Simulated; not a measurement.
# MoSi2N4/MoSi2N4 (MoSi2N4 type bilayer): band gap by G0W0 on PBE

Wanted: the gap of MoSi2N4/MoSi2N4 (MoSi2N4 type bilayer) with a many-body correction, and the time that it takes.

Program: an electronic-structure code. Level of theory: PBE, then G0W0 on it, plane waves, PAW. Results are calculated unless marked as measured.

## 1. Starting point

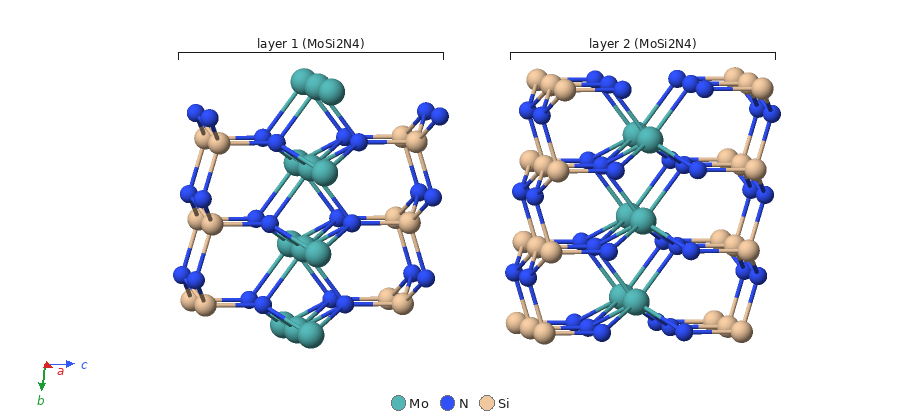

The starting structure, seen from the side, with the c axis across the page (molybdenum teal, nitrogen blue, silicon light orange). 2×3×1 cells are drawn. Bonds to atoms that aren't drawn are left out. Some periodic images of atoms are drawn too.

The cell holds 14 atoms: 2 Mo, 8 N and 4 Si. Cell: a = 2.910 Å, b = 2.910 Å, c = 61.400 Å, α = 90.0°, β = 90.0°, γ = 120.0°. Regions: layer 1 (MoSi2N4), 7 atoms (1 Mo, 4 N and 2 Si); layer 2 (MoSi2N4), 7 atoms (1 Mo, 4 N and 2 Si). Vacuum lies along c.

As a file:

```xyz
14
Lattice="2.9100 0.0000 0.0000 -1.4550 2.5201 0.0000 0.0000 0.0000 61.4000" Properties=species:S:1:pos:R:3
Mo    0.0000    0.0000   25.6500
N     0.0000    1.6801   26.9000
N     0.0000    1.6801   24.4000
Si    0.0000    1.6801   28.6500
Si    0.0000    1.6801   22.6500
N     1.4550    0.8400   29.1500
N     1.4550    0.8400   22.1500
Mo    0.0000    1.6801   35.7500
N     0.0000    0.0000   37.0000
N     0.0000    0.0000   34.5000
Si    0.0000    0.0000   38.7500
Si    0.0000    0.0000   32.7500
N     1.4550    0.8400   39.2500
N     1.4550    0.8400   32.2500
```

The start is a generated structure, not a measured one. At the settings of the band run the largest force is still 0.13 eV/Å. The Coulomb interaction is cut off across the vacuum.

## 2. Relaxing the structure

The structure is relaxed first.

This step: DFT, PBE-D3(BJ), plane waves, PAW; PAW set soft_1.

The input, input.yaml:

```yaml
crystal:
  lattice:
    - [2.91, 0.0, 0.0]
    - [-1.455, 2.520133925, 0.0]
    - [0.0, 0.0, 61.4]
  atoms:
    - { symbol: Mo, position: [0.0, 0.0, 0.417752443] }
    - { symbol: "N", position: [0.3333333333, 0.6666666667, 0.4381107492] }
    - { symbol: "N", position: [0.3333333333, 0.6666666667, 0.3973941368] }
    - { symbol: Si, position: [0.3333333333, 0.6666666667, 0.4666123779] }
    - { symbol: Si, position: [0.3333333333, 0.6666666667, 0.3688925081] }
    - { symbol: "N", position: [0.6666666667, 0.3333333333, 0.4747557003] }
    - { symbol: "N", position: [0.6666666667, 0.3333333333, 0.3607491857] }
    - { symbol: Mo, position: [0.3333333333, 0.6666666667, 0.582247557] }
    - { symbol: "N", position: [0.0, 0.0, 0.6026058632] }
    - { symbol: "N", position: [0.0, 0.0, 0.5618892508] }
    - { symbol: Si, position: [0.0, 0.0, 0.6311074919] }
    - { symbol: Si, position: [0.0, 0.0, 0.5333876221] }
    - { symbol: "N", position: [0.6666666667, 0.3333333333, 0.6392508143] }
    - { symbol: "N", position: [0.6666666667, 0.3333333333, 0.5252442997] }
  periodic: [true, true, false]
kpoints:
  mp_grid: { grid: [9, 9, 1] }
hamiltonian:
  xc: pbe
  dispersion: d3bj
  pseudopotentials: { kind: paw, paw: { folder: soft_1 } }
scf:
  occupations: { method: fermi_dirac, width: 0.02 }
relax:
  f_tol: 0.01
  max_steps: 100
  cell: {}
```

The run is started by

```console
$ dft run input.yaml --threads 8 --pin off --max-ram 17510MiB --backend cpu --events-out ev --progress --plain --runs-dir out
```

Numbers of over 12 decimals in the logs are rounded to 6 here.

What it wrote:

```text
Engine: dft, aarch64-unknown-linux-gnu
Pseudopotentials: kind: paw
Pseudopotential: Mo, paw, valence charge 14, recommended cutoff 420 eV (normal), soft_1/Mo.paw
Pseudopotential: N, paw, valence charge 5, recommended cutoff 420 eV (normal), soft_1/N.paw
Pseudopotential: Si, paw, valence charge 4, recommended cutoff 420 eV (normal), soft_1/Si.paw
Functional definition: PBE
  parameter kappa = 0.804
  parameter beta = 0.066725
  exchange = pbe_x(kappa = kappa, mu = beta*pi^2/3)
  correlation = pbe_c(beta = beta)
Crystal: 14 atoms, lattice volume = 450.282 Å³
Basis set: ecut = 420 eV, 8761 PW (Γ), exchange–correlation on 40×40×864 points (8 copies of the dense FFT grid, shifted against one another)
Bands: 56, of which v1, the nominal top of the filled ones, is band 42 counted from 1 (41 counted from 0)
Symmetry: 12 space group operations
Space group: P-3m1 (ITA 164), of the structure as read, at distance tolerance 7.7e-5 Å
k-points: 12 of 81
Non-local potential: Mo, projectors of the file, l = 0: 3, l = 1: 2, l = 2: 2, l = 3: 1
Non-local potential: N, projectors of the file, l = 0: 2, l = 1: 2, l = 2: 1
Non-local potential: Si, projectors of the file, l = 0: 2, l = 1: 2, l = 2: 1
PAW form: soft (Blöchl's): semilocal exchange-correlation on the pseudo side does not see the compensation charge
PAW one-centre angular grid: Mo, 590 points (default); XC on 64 Gauss nodes
PAW one-centre angular grid: N, 110 points (default); XC on 64 Gauss nodes
PAW one-centre angular grid: Si, 110 points (default); XC on 64 Gauss nodes
Initial density: superposition of atomic densities (neutral atoms: chi_scale 0, normalization atom)
Initial wavefunctions: pseudopotential atomic-orbital guess
Functional: x = pbe(κ = 0.804, μ = 0.219515), c = pbe(β = 0.066725)
SCF iter   1: F=—  HF=-15563.516249 eV  |F-HF|=—  |Δ(HF+E_count)|=         —  Δρ=1.17e-1  dr2=7.35e1  ethr=3.10e-3  ⟨swp⟩=13.5  Hψ=5217  notcnv=0  defer=18
preconditioner: auto → Resta (q_TF=auto, 2.062 Å⁻¹)  ε∞=2.1  [insulator: Δε(μ)=1.902 eV  Ē_g=13.573 eV  σ=0.020 eV  W_gap=1.00  n_scr=40 (ndim 8)  ℏωp=14.4 eV  f_vac=0.661  D(μ)=0.00/eV (n_scr^D=0)  ε∞_Penn≈2.1  vacuum switching on, ρ_ref=1.3e-2 e/Å³]
SCF iter   2: F=—  HF=-15549.093624 eV  |F-HF|=—  |Δ(HF+E_count)|=    1.44e1  Δρ=7.22e-2  dr2=3.62e1  ethr=3.10e-3  ⟨swp⟩=6.4  Hψ=2570  notcnv=0  defer=80
SCF iter   3: F=—  HF=-15544.617154 eV  |F-HF|=—  |Δ(HF+E_count)|=    4.48e0  Δρ=2.59e-2  dr2=3.51e0  ethr=3.10e-3  ⟨swp⟩=4.9  Hψ=1864  notcnv=0  defer=86
SCF iter   4: F=—  HF=-15544.022112 eV  |F-HF|=—  |Δ(HF+E_count)|=   5.95e-1  Δρ=1.15e-2  dr2=3.62e-1  ethr=3.10e-3  ⟨swp⟩=2.8  Hψ=1032  notcnv=0  defer=88
SCF iter   5: F=—  HF=-15544.069099 eV  |F-HF|=—  |Δ(HF+E_count)|=   4.70e-2  Δρ=5.21e-3  dr2=1.73e-1  ethr=4.31e-4  ⟨swp⟩=3.2  Hψ=1416  notcnv=0  defer=88
SCF iter   6: F=—  HF=-15544.042732 eV  |F-HF|=—  |Δ(HF+E_count)|=   2.64e-2  Δρ=2.26e-3  dr2=3.66e-2  ethr=2.06e-4  ⟨swp⟩=2.9  Hψ=1166  notcnv=0  defer=88
SCF iter   7: F=—  HF=-15544.044011 eV  |F-HF|=—  |Δ(HF+E_count)|=   1.28e-3  Δρ=1.19e-3  dr2=3.06e-2  ethr=4.36e-5  ⟨swp⟩=4.3  Hψ=1462  notcnv=0  defer=88
SCF iter   8: F=—  HF=-15544.040490 eV  |F-HF|=—  |Δ(HF+E_count)|=   3.52e-3  Δρ=3.88e-4  dr2=1.87e-3  ethr=3.64e-5  ⟨swp⟩=3.6  Hψ=1120  notcnv=0  defer=88
SCF iter   9: F=—  HF=-15544.040564 eV  |F-HF|=—  |Δ(HF+E_count)|=   7.46e-5  Δρ=1.67e-4  dr2=2.16e-4  ethr=2.23e-6  ⟨swp⟩=3.5  Hψ=1496  notcnv=0  defer=88
SCF iter  10: F=—  HF=-15544.040533 eV  |F-HF|=—  |Δ(HF+E_count)|=   3.17e-5  Δρ=7.91e-5  dr2=4.29e-5  ethr=2.57e-7  ⟨swp⟩=2.9  Hψ=1125  notcnv=0  defer=88
SCF iter  11: F=—  HF=-15544.040594 eV  |F-HF|=—  |Δ(HF+E_count)|=   6.15e-5  Δρ=2.72e-5  dr2=3.36e-6  ethr=5.11e-8  ⟨swp⟩=3.9  Hψ=1507  notcnv=0  defer=88
SCF iter  12: F=—  HF=-15544.040594 eV  |F-HF|=—  |Δ(HF+E_count)|=   3.33e-7  Δρ=4.76e-6  dr2=1.02e-7  ethr=4.00e-9  ⟨swp⟩=3.4  Hψ=1363  notcnv=0  defer=88
SCF iter  13: F=-15544.040594 eV  HF=-15544.040594 eV  |F-HF|=1.69e-8  |Δ(HF+E_count)|=   3.66e-8  Δρ=2.38e-6  dr2=2.88e-8  ethr=1.19e-10  ⟨swp⟩=7.3  Hψ=3285  notcnv=0
SCF 1 converged in 13 iterations: F = -15544.040594 eV  dr2 = 2.88e-8
  greatest PAW one-centre occupation: 0.999 electrons in one spin orbital (limit 2), on the Mo atom at site 7 (counted from 0), in its partial waves of l = 0
relax step   1: F+E_penalty+E_count = -15544.04059390 eV  Δ(F+E_penalty+E_count) = +0.000e0 eV  max|allowed force component| = 3.540e-1 eV/Å  Δτ_max = 0.0000 Å  P = -8.963 N/m  Ω = 450.282 Å³  fix = [c, alpha, beta]  reactions: c +0.000 N/m  (13 SCF iters, dr2 threshold 1.00e-7 eV, accepted)
[... from here on, the SCF cycles and remarks between the steps are left out ...]
relax step   2: F+E_penalty+E_count = -15544.08874803 eV  Δ(F+E_penalty+E_count) = -4.815e-2 eV  max|allowed force component| = 2.310e-1 eV/Å  Δτ_max = 0.1948 Å  P = -2.009 N/m  Ω = 446.766 Å³  energy of the carried Pulay correction = +1.859e-3 eV  fix = [c, alpha, beta]  reactions: c -0.000 N/m  (10 SCF iters, dr2 threshold 1.40e-6 eV, accepted)
relax step   3: F+E_penalty+E_count = -15544.09523436 eV  Δ(F+E_penalty+E_count) = -6.486e-3 eV  max|allowed force component| = 7.178e-2 eV/Å  Δτ_max = 0.0310 Å  P = -0.306 N/m  Ω = 445.307 Å³  energy of the carried Pulay correction = +2.634e-3 eV  fix = [c, alpha, beta]  reactions: c -0.000 N/m  (8 SCF iters, dr2 threshold 1.40e-6 eV, accepted)
relax step   4: F+E_penalty+E_count = -15544.09428553 eV  Δ(F+E_penalty+E_count) = +9.488e-4 eV  max|allowed force component| = 1.734e-1 eV/Å  Δτ_max = 0.0256 Å  P = -0.434 N/m  Ω = 445.413 Å³  energy of the carried Pulay correction = +2.578e-3 eV  fix = [c, alpha, beta]  (8 SCF iters, dr2 threshold 3.22e-7 eV, rejected (line search))
relax step   5: F+E_penalty+E_count = -15544.09599283 eV  Δ(F+E_penalty+E_count) = -7.585e-4 eV  max|allowed force component| = 4.938e-3 eV/Å  Δτ_max = 0.0125 Å  P = -0.009 N/m  Ω = 445.086 Å³  energy of the carried Pulay correction = +2.752e-3 eV  fix = [c, alpha, beta]  reactions: c -0.000 N/m  (12 SCF iters, accepted)
relax step   6: F+E_penalty+E_count = -15544.09625773 eV  Δ(F+E_penalty+E_count) = -2.649e-4 eV  max|allowed force component| = 1.535e-2 eV/Å  Δτ_max = 0.0169 Å  P = +0.049 N/m  Ω = 445.040 Å³  energy of the carried Pulay correction = +2.776e-3 eV  fix = [c, alpha, beta]  reactions: c +0.000 N/m  (13 SCF iters, accepted)
relax step   7: F+E_penalty+E_count = -15544.09625227 eV  Δ(F+E_penalty+E_count) = +5.457e-6 eV  max|allowed force component| = 3.167e-3 eV/Å  Δτ_max = 0.0038 Å  P = +0.003 N/m  Ω = 445.084 Å³  energy of the carried Pulay correction = +2.753e-3 eV  fix = [c, alpha, beta]  reactions: c +0.000 N/m  (7 SCF iters, dr2 threshold 1.47e-8 eV, accepted)
relax step   8: F+E_penalty+E_count = -15544.09374807 eV  Δ(F+E_penalty+E_count) = +2.504e-3 eV  max|allowed force component| = 3.233e-3 eV/Å  Δτ_max = 0.0000 Å  P = -0.075 N/m  Ω = 445.084 Å³  fix = [c, alpha, beta]  reactions: c -0.000 N/m  stress off target by 7.52e-2 N/m on what of the cell is left free  SCF on the basis re-selected at this cell (its energy is not comparable with the rows above)  (8 SCF iters)
relax step   9: F+E_penalty+E_count = -15544.09377034 eV  Δ(F+E_penalty+E_count) = -2.227e-5 eV  max|allowed force component| = 8.242e-4 eV/Å  Δτ_max = 0.0001 Å  P = -0.007 N/m  Ω = 445.046 Å³  energy of the carried Pulay correction = +2.042e-5 eV  fix = [c, alpha, beta]  reactions: c -0.000 N/m  (6 SCF iters, dr2 threshold 1.93e-9 eV, accepted)
relax step  10: F+E_penalty+E_count = -15544.09372995 eV  Δ(F+E_penalty+E_count) = +4.038e-5 eV  max|allowed force component| = 8.245e-4 eV/Å  Δτ_max = 0.0000 Å  P = -0.007 N/m  Ω = 445.046 Å³  fix = [c, alpha, beta]  reactions: c -0.000 N/m  stress off target by 7.35e-3 N/m on what of the cell is left free  SCF on the basis re-selected at this cell (its energy is not comparable with the rows above)  (8 SCF iters)
basis re-selected at this cell: Δ(F+E_penalty+E_count) = +4.038e-5 eV, ΔP = -0.000 N/m vs the last step (what re-selecting the basis moved, of the pressure what is left beyond the Pulay correction that the steps carried, after the strain that the cell walked since its last selection, with what the two solves' SCF thresholds leave and, on support functions, any second-order correction that the steps lacked; it is no m [...]
SCF converged after 8 iterations
Free energy (F): -15544.093730 eV
Harris-Foulkes:  -15544.093730 eV  (|F-HF|=3.55e-10)
Internal energy: -15544.093730 eV  (E = F + TS)
E sigma→0 (E₀):  -15544.093730 eV
Fermi energy:    -4.483705 eV
--- Per-component energies (eV) ---
  E_band       = -1629.439746
  E_kinetic    = 2075.250135
  E_local      = -785209.231109  (includes V_loc(G=0)·N_el)
  E_nonlocal   = 656.477149
  E_hartree    = 391291.274403
  E_xc         = -1064.068930
  E_vxc        = -1247.011250  (∫ρ·V_xc dr)
  E_paw        = -9494.513584  (= ΣΔE_a)
  E_vpaw       = -487.481110  (= ΣTr[D̂ρ^β])
  E_aug_tail   = 0.007224  (compensation charges beyond the density's cutoff)
  E_ewald      = 386204.621266
  E_disp       = -3.910284  (pairwise vdW)
  E_smearing   = -0.000000  (= −TS)
  E_closure    = -0.000000  (closes the sum)
  Σ components = -15544.093730   (vs F -15544.093730, Δ=0.00e0)
--- Forces (eV/Å), atoms counted from 1 ---
  atom   1  Mo     0.00000000     0.00000000    -0.00006678
  atom   2  N     -0.00000000     0.00000000    -0.00042530
  atom   3  N     -0.00000000     0.00000000     0.00030368
  atom   4  Si     0.00000000     0.00000000     0.00082447
  atom   5  Si     0.00000000     0.00000000    -0.00013044
  atom   6  N      0.00000000    -0.00000000    -0.00061907
  atom   7  N      0.00000000    -0.00000000     0.00008282
  atom   8  Mo     0.00000000    -0.00000000     0.00006678
  atom   9  N      0.00000000    -0.00000000    -0.00030368
  atom  10  N      0.00000000    -0.00000000     0.00042530
  atom  11  Si     0.00000000    -0.00000000     0.00013044
  atom  12  Si     0.00000000    -0.00000000    -0.00082447
  atom  13  N     -0.00000000     0.00000000    -0.00008282
  atom  14  N     -0.00000000     0.00000000     0.00061907
  max |Σ_I F_I| component: 7.40e-17 eV/Å
--- 2D stress c σ (N/m, compression-positive) ---
       -0.007348      -0.000000      -0.000000
        0.000000      -0.007348      -0.000000
       -0.000000      -0.000000      -0.000000
  P = ½ c Tr σ = -0.0073 N/m
--- Relaxed structure (8 steps of the walk, 7 accepted, 2 SCFs on fresh bases) ---
  F+E_penalty+E_count = -15544.09372995 eV   max|allowed force component| = 8.245e-4 eV/Å   (the final SCF, on the basis selected at the relaxed cell)
  cell:  # Å, volume = 445.0457 Å³
    - [2.893029, 0.0, 0]
    - [-1.446514, 2.505437, 0]
    - [0, 0, 61.4]
  atoms:
    - { symbol: Mo, position: [-2.907726969254438e-17, -3.870675509668483e-18, 0.415808] }
    - { symbol: N, position: [0.333333, 0.666667, 0.436051] }
    - { symbol: N, position: [0.333333, 0.666667, 0.395557] }
    - { symbol: Si, position: [0.333333, 0.666667, 0.464376] }
    - { symbol: Si, position: [0.333333, 0.666667, 0.367219] }
    - { symbol: N, position: [0.666667, 0.333333, 0.472663] }
    - { symbol: N, position: [0.666667, 0.333333, 0.358896] }
    - { symbol: Mo, position: [0.333333, 0.666667, 0.584192] }
    - { symbol: N, position: [-2.907726969254443e-17, -3.870675509668569e-18, 0.604443] }
    - { symbol: N, position: [-2.90772696925444e-17, -3.870675509668543e-18, 0.563949] }
    - { symbol: Si, position: [-2.9077269692544415e-17, -3.8706755096685775e-18, 0.632781] }
    - { symbol: Si, position: [-2.907726969254441e-17, -3.870675509668576e-18, 0.535624] }
    - { symbol: N, position: [0.666667, 0.333333, 0.641104] }
    - { symbol: N, position: [0.666667, 0.333333, 0.527337] }
```

It took 28 s on 8 threads of Arm Neoverse V2, shared host; peak memory 1.5 GiB; 3.5 min of CPU time.

The steps of the relaxation:

| step | energy less that of the first step (eV) | largest force component (eV/Å) | volume (Å³) |
| --- | --- | --- | --- |
| 1 | 0.0000 | 0.3540 | 450.28 |
| 2 | -0.0482 | 0.2310 | 446.77 |
| 3 | -0.0546 | 0.0718 | 445.31 |
| 4 | -0.0537 | 0.1734 | 445.41 |
| 5 | -0.0554 | 0.0049 | 445.09 |
| 6 | -0.0557 | 0.0153 | 445.04 |
| 7 | -0.0557 | 0.0032 | 445.08 |
| 8* | -0.0532 | 0.0032 | 445.08 |
| 9 | -0.0532 | 0.0008 | 445.05 |
| 10* | -0.0531 | 0.0008 | 445.05 |

Relaxation steps marked * repeat the geometry before them on a plane-wave basis chosen anew for their cell, so energy and pressure can jump there. Relaxation step 4 was tried and not accepted.

Forces are held to the 12 operations that the run works with; a distortion that breaks them can't arise in this run.

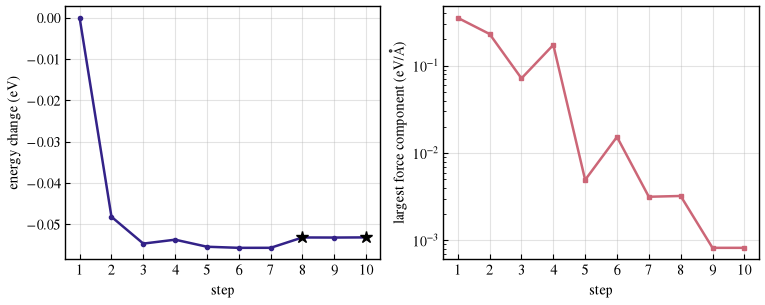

Energy and largest force along the relaxation. Stars mark steps on a basis chosen anew.

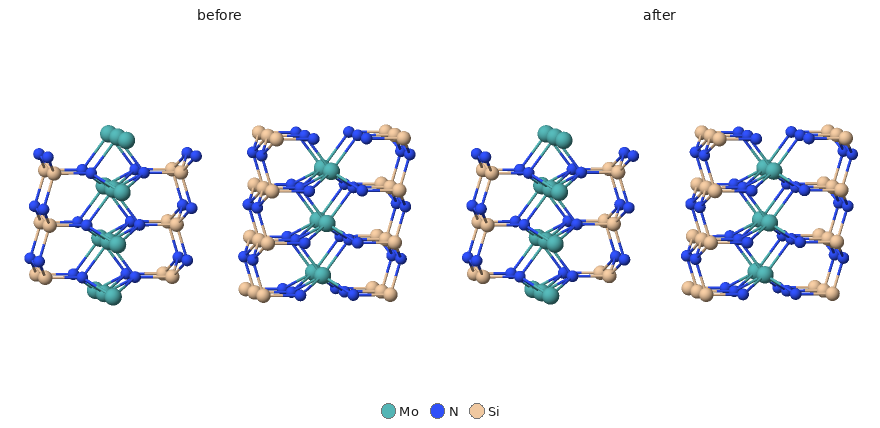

Before and after, at one scale. Bonds to atoms that aren't drawn are left out.

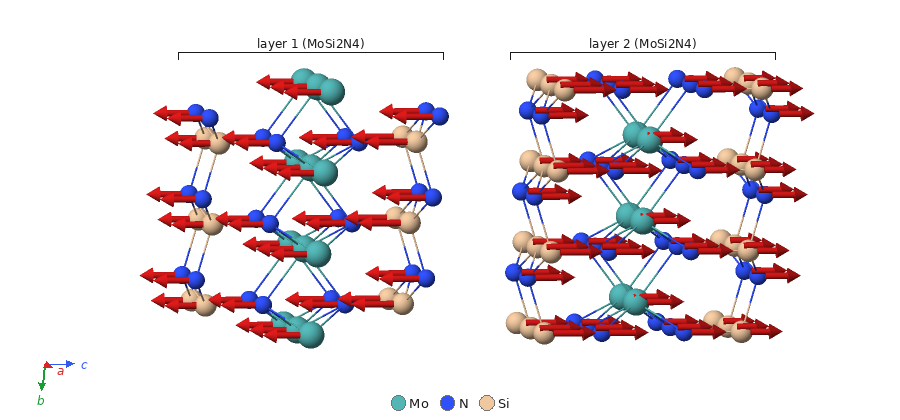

Displacements in the relaxation, exaggerated, measured against the changing cell; the longest in the cell stands for 0.14 Å. Bonds to atoms that aren't drawn are left out. 2×3×1 cells are drawn. Some periodic images of atoms are drawn too.

| cell as run | before | after | change |
| --- | --- | --- | --- |
| a (Å) | 2.910 | 2.893 | -0.6 % |
| b (Å) | 2.910 | 2.893 | -0.6 % |

The atoms that moved most (Å, along periodic axes as changes of fractional coordinates times the final cell, across vacuum about the mean position):

| atom | dx | dy | dz | length |
| --- | --- | --- | --- | --- |
| Si12 | 0.000 | 0.000 | 0.137 | 0.137 |
| Si4 | 0.000 | 0.000 | -0.137 | 0.137 |
| N6 | 0.000 | 0.000 | -0.129 | 0.129 |
| N14 | 0.000 | 0.000 | 0.129 | 0.129 |
| N10 | 0.000 | 0.000 | 0.126 | 0.126 |
| N2 | 0.000 | 0.000 | -0.126 | 0.126 |
| Mo8 | 0.000 | 0.000 | 0.119 | 0.119 |
| Mo1 | 0.000 | 0.000 | -0.119 | 0.119 |

Final coordinates:

```cif
data_structure
_symmetry_space_group_name_H-M 'P 1'
_symmetry_Int_Tables_number 1
_cell_length_a 2.8930
_cell_length_b 2.8930
_cell_length_c 61.4000
_cell_angle_alpha 90.000
_cell_angle_beta 90.000
_cell_angle_gamma 120.000
_cell_volume 445.05
loop_
_atom_site_label
_atom_site_type_symbol
_atom_site_fract_x
_atom_site_fract_y
_atom_site_fract_z
_atom_site_occupancy
Mo1 Mo 0.00000 0.00000 0.41581 1
N2 N 0.33333 0.66667 0.43605 1
N3 N 0.33333 0.66667 0.39556 1
Si4 Si 0.33333 0.66667 0.46438 1
Si5 Si 0.33333 0.66667 0.36722 1
N6 N 0.66667 0.33333 0.47266 1
N7 N 0.66667 0.33333 0.35890 1
Mo8 Mo 0.33333 0.66667 0.58419 1
N9 N 0.00000 0.00000 0.60444 1
N10 N 0.00000 0.00000 0.56395 1
Si11 Si 0.00000 0.00000 0.63278 1
Si12 Si 0.00000 0.00000 0.53562 1
N13 N 0.66667 0.33333 0.64110 1
N14 N 0.66667 0.33333 0.52734 1
```

(Part 1 of 3 ends here.)

[Paths, hosts, dates, memory and timing lines, banners, echoed tables and standing remarks are left out of the program output.]

[Logs are printed without paths, hosts, clocks, repeated set-up lines and the standing remarks that a program may print on its own settings, such as how far it seeks lower states.]

[Runs of the session that timed out or met a known fault of the program may be left out.]

[Cells called generated may have been cut or substituted from an entry of the Crystallography Open Database or the Materials Project.]

[Hosts, paths, dates, database ids (printed as entryN), source tags and the programs' standing remarks are cut or masked in the printed files.]
